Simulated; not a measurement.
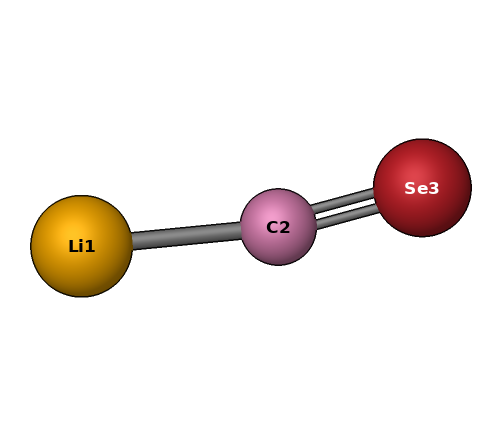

The questions are on Mulliken charges. The species has charge +1 and is a spin singlet. Geometry: atoms displaced at random (about 0.12 Å) from a stationary point of PBE0-D4. Properties computed with RKS PBE-D4/def2-TZVPP.

List the Mulliken charges.

```
atom  value (e)
 Li1       0.89
  C2      −0.33
 Se3       0.43
```

Mulliken values depend strongly on the basis set and can even reverse the polarity of a bond.

Timing: the PBE-D4/def2-TZVPP run behind this (3 atoms in its input) took 0.5 s of wall time on 2 threads of Intel Xeon 6975P-C. The host was shared, so the time is rough. The program was a development build.
